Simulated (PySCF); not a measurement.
Input file:

```
{"job": {"kind": "epr", "basis": "pcH-1"}, "charge": 0, "multiplicity": 2}
C      2.641078    -0.795067    -0.647183
N      1.718141     0.069029    -0.526581
C      0.410628    -0.213862    -0.219241
C     -0.244296    -1.430663    -0.412700
C     -1.586640    -1.546278    -0.123235
C     -2.298280    -0.448564     0.370036
C     -1.671569     0.758787     0.561315
C     -0.307353     0.909939     0.267985
Si     0.634368     2.461304     0.464400
H      3.623846    -0.448501    -0.929777
H      2.526189    -1.866101    -0.474429
H      0.295705    -2.273874    -0.820464
H     -2.095647    -2.485460    -0.285015
H     -3.350748    -0.555254     0.590710
H     -2.230019     1.607566     0.932457
H     -0.136918     3.633995     0.858268
H      2.064517     2.635033     0.383543
```

Run with:

```sh
OMP_NUM_THREADS=1 python probes_run.py task.json out
```

Geometry: GFN2-xTB.

These are results of UKS B3LYP, pcH-1 on C H N Si, non-relativistic, mean-field spin-orbit, GIAO in PySCF, not measurements.

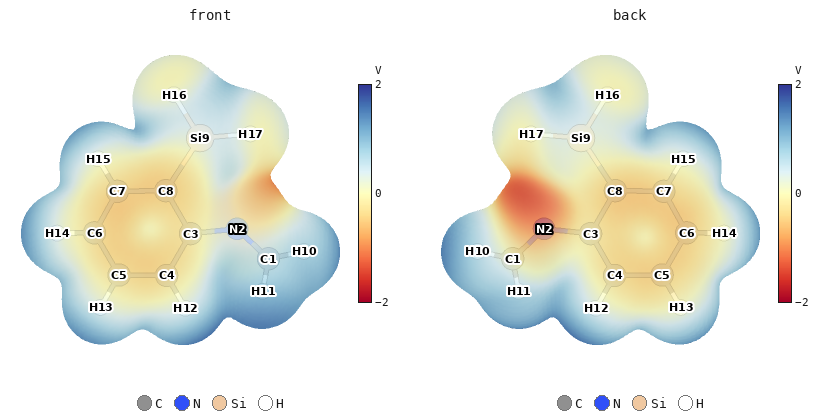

C₇H₈NSi (SMILES C=Nc1ccccc1[SiH2]) (doublet). The electrostatic potential painted on the density surface at 0.004 e/bohr³, seen from the front and from behind; red is negative and blue positive.

Where is the surface potential most negative and most positive?

Answer. The most negative region (about −1.4 V) lies over N2, the most positive (about +1.5 V) over H11 and H12. N2 is a likely acceptor of a hydrogen bond.

Time and hardware: the PySCF run behind this (17 atoms in its input) needed 2.3 min of wall time on one thread of Arm Neoverse V2, with a peak memory of 1.1 GiB. The host was shared with other jobs, which can slow a run.
